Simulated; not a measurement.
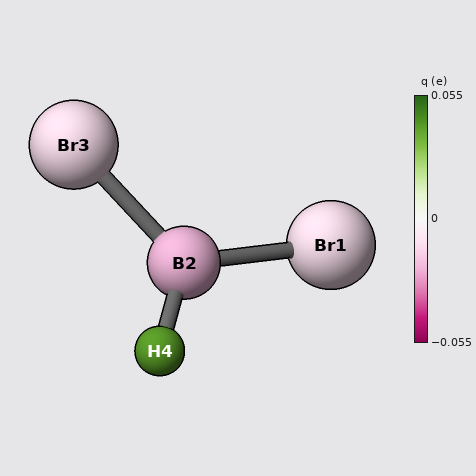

Atoms are coloured by their Mulliken charges. Computed geometry: PBE-D4/def2-SVP optimisation. No frequency run is at hand to confirm it as a minimum. Properties computed with RKS PBE-D4/def2-SVP.

Give the Mulliken charges atom by atom.

| atom | value (e) |
| --- | --- |
| Br1 | −0.01 |
| B2 | −0.02 |
| Br3 | −0.01 |
| H4 | 0.04 |

Mulliken values depend strongly on the basis set and can even reverse the polarity of a bond.

Cost: the run behind this (4 atoms in its input) took 2.7 s of wall time on 4 threads of Arm Neoverse V1. The host was shared, and the program was a development build.
